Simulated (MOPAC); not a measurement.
# CH3BFNO at PM6-D3H4

What is the vertical ionisation energy of CH3BFNO at PM6-D3H4? 

Program for the calculation: MOPAC 23.2.5.

12 further runs of the same task are left out: 12 set aside as unsound or not needed.

## 1. The structure to begin with

CH3BFNO has 8 atoms, charge 0, and is taken as a singlet. The shape was relaxed beforehand at PM6-D3H4.

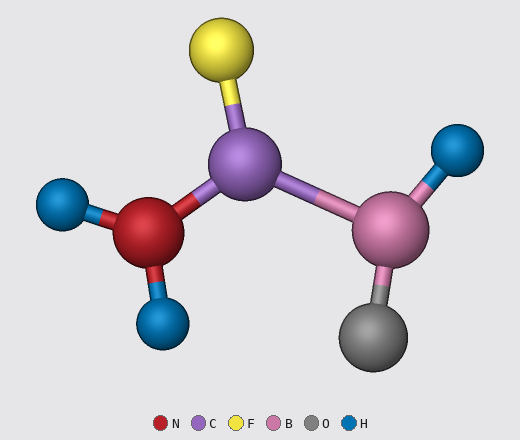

The structure, seen from a chosen angle (nitrogen red, carbon purple, fluorine yellow, boron pink, oxygen grey, hydrogen blue).

## 2. The harmonic vibrations at PM6-D3H4

Contents of mol.mop:

```
FORCE THERMO PM6-D3H4 AUX(PRECISION=6) T=10M THREADS=1
CH3BFNO
NC1(F)BO1
N -0.242587 1 1.214385 1 -0.077795 1
C -0.050484 1 0.006061 1 -0.608670 1
F -0.585589 1 -0.140991 1 -1.803762 1
B 0.872448 1 -1.247947 1 0.304920 1
O 1.193269 1 -0.710498 1 1.364939 1
H 0.162862 1 1.376639 1 0.866559 1
H -0.747668 1 1.991537 1 -0.508615 1
H 0.887051 1 -2.194140 1 -0.387223 1
```

The run is started by

```bash
$ mopac mol.mop
```

mol.out, cut to the lines that bear on the results:

```text
MOPAC v23.2.5
PM6-D3H4 CALCULATION RESULTS
[...]
           Empirical Formula: C H3 N O F B  =     8 atoms
      MOLECULAR POINT GROUP   :   Cs
[...]
 DIPOLE           X         Y         Z       TOTAL
 POINT-CHG.    -1.158     2.821     0.002     3.050
 HYBRID        -1.695     1.203    -0.000     2.079
 SUM           -2.853     4.025     0.002     4.934
          GRADIENT NORM =   0.00850
[...]
          ZERO POINT ENERGY      29.305 KCAL/MOL
[...]
 FREQUENCY            66.20         B 4 -- O 5         +52.2% (476.8%)      0.0%
[...]
 FREQUENCY           147.07         N 1 -- H 6         +27.1% (390.9%)     43.7%
[...]
 FREQUENCY          1666.32         B 4 -- O 5         +43.2% ( 80.6%)     99.9%
[...]
 FREQUENCY          2699.47         N 1 -- H 6         +79.9% ( 91.7%)    100.0%
[...]
 FREQUENCY          2794.46         N 1 -- H 7         +82.6% ( 89.6%)     99.4%
[...]
 FREQUENCY          2937.61         B 4 -- H 8         +94.0% ( 99.8%)     99.9%
[...]
   TEMP. (K)   PARTITION FUNCTION   H.O.F.    ENTHALPY  HEAT CAPACITY ENTROPY
                                   KCAL/MOL   CAL/MOLE    CAL/K/MOL  CAL/K/MOL
 298.00  VIB.     0.1749D+02                  1998.4828    13.1770    12.3928
         ROT.     0.8631D+05                   888.2803     2.9808    25.5667
         INT.     0.1509D+07                  2886.7631    16.1578    37.9595
         TRA.     0.6260D+27                  1480.4672     4.9680    38.8522
         TOT.                      -90.558    4367.2303    21.1258    76.8117
 200.00  VIB.     0.5755D+01                   898.0618     9.1791     7.9680
         ROT.     0.4745D+05                   596.1613     2.9808    24.3780
[...]
           FORCE CONSTANT IN CARTESIAN COORDINATES (Millidynes/A)
    ATOM   CHEMICAL       X               Y               Z
   NUMBER   SYMBOL  FORCE CONSTANT  FORCE CONSTANT  FORCE CONSTANT
      1       N       11.769741        7.417376        1.247187
      2       C       10.181559        7.904608        0.886136
      3       F        2.053700        5.812819        0.216409
      4       B       10.667750        5.655098        1.407621
      5       O        5.668481        6.302858        0.242578
      6       H        1.782217        3.333992        0.294711
      7       H        2.198756        3.122632        0.252837
      8       H        4.394103        0.691578        0.229224
[...]
 * JOB ENDED NORMALLY *
[...]
```

Run time: 0.16 s. Hardware: 1 thread of Arm Neoverse N1, shared host.

## 3. The doublet cation: a single-point energy at PM6-D3H4

Contents of run.mop:

```
PM6-D3H4 CHARGE=1 UHF 1SCF DISP AUX(PRECISION=6) T=10M THREADS=1
job CH3BFNO

N     -0.242587 +1     1.214385 +1    -0.077795 +1
C     -0.050484 +1     0.006061 +1    -0.608670 +1
F     -0.585589 +1    -0.140991 +1    -1.803762 +1
B      0.872448 +1    -1.247947 +1     0.304920 +1
O      1.193269 +1    -0.710498 +1     1.364939 +1
H      0.162862 +1     1.376639 +1     0.866559 +1
H     -0.747668 +1     1.991537 +1    -0.508615 +1
H      0.887051 +1    -2.194140 +1    -0.387223 +1
```

The run is started by

```bash
$ mopac run.mop
```

run.out, cut to the lines that bear on the results:

```text
MOPAC v23.2.5
PM6-D3H4 CALCULATION RESULTS
[...]
           Empirical Formula: C H3 N O F B  =     8 atoms
      MOLECULAR POINT GROUP   :   Cs
[...]
     SCF FIELD WAS ACHIEVED
[...]
                              SUM =        128.98947 KCAL/MOL = FINAL HEAT OF FORMATION
          TOTAL ENERGY            =      -1151.56430 EV
          ELECTRONIC ENERGY       =      -3033.35646 EV
          CORE-CORE REPULSION     =       1881.79215 EV
          COSMO AREA              =        105.29 SQUARE ANGSTROMS
          COSMO VOLUME            =         89.01 CUBIC ANGSTROMS
          IONIZATION POTENTIAL    =         17.660197 EV
          ALPHA SOMO LUMO (EV)    =        -17.660 -6.706
          BETA  SOMO LUMO (EV)    =        -18.490 -9.010
          NO. OF ALPHA ELECTRONS  =         14
          NO. OF BETA  ELECTRONS  =         13
          MOLECULAR WEIGHT        =         74.8492         POINT GROUP:  Cs
[...]
              NET ATOMIC CHARGES AND DIPOLE CONTRIBUTIONS
  ATOM NO.   TYPE          CHARGE      No. of ELECS.   s-Pop       p-Pop
    1          N          -0.244520        5.2445     1.44745     3.79707
    2          C           0.310063        3.6899     1.30219     2.38775
    3          F          -0.030844        7.0308     1.97047     5.06037
    4          B           0.272479        2.7275     1.03763     1.68989
    5          O          -0.142547        6.1425     1.81834     4.32421
    6          H           0.315735        0.6843     0.68426
    7          H           0.316004        0.6840     0.68400
    8          H           0.203630        0.7964     0.79637
 DIPOLE           X         Y         Z       TOTAL
 POINT-CHG.    -0.278     1.016     0.207     1.074
 HYBRID        -0.435     1.174     0.014     1.252
 SUM           -0.713     2.190     0.221     2.314
[...]
                    (S**2)  =    0.790770
[...]
 * JOB ENDED NORMALLY *
[...]
```

It took 0.04 s on 1 thread of Arm Neoverse N1, shared host.

## 4. Results

Level: PM6-D3H4.

| quantity | value |
| --- | --- |
| run 2, PM6-D3H4: heat of formation | -90.6 kcal/mol |
| run 2, PM6-D3H4: lowest harmonic wavenumber | 66 cm⁻¹ |
| run 2, PM6-D3H4: highest harmonic wavenumber | 2938 cm⁻¹ |
| run 2, PM6-D3H4: zero-point energy | 122.6 kJ/mol |
| doublet cation: total energy | -42.31921 Eh |
| doublet cation: HOMO energy (over α and β) | -17.66 eV |
| doublet cation: LUMO energy (over α and β) | -9.01 eV |
| doublet cation: dispersion energy | -1.71 kJ/mol |
| doublet cation: heat of formation | 129.0 kcal/mol |
| doublet cation: ⟨S²⟩ | 0.791 |
| vertical ionisation energy (to the doublet cation) | 9.520 eV |

What this shows: Removing an electron at fixed nuclei costs 9.52 eV (919 kJ/mol). All 18 modes (run 2, PM6-D3H4) are real, so the shape is a minimum at this level.
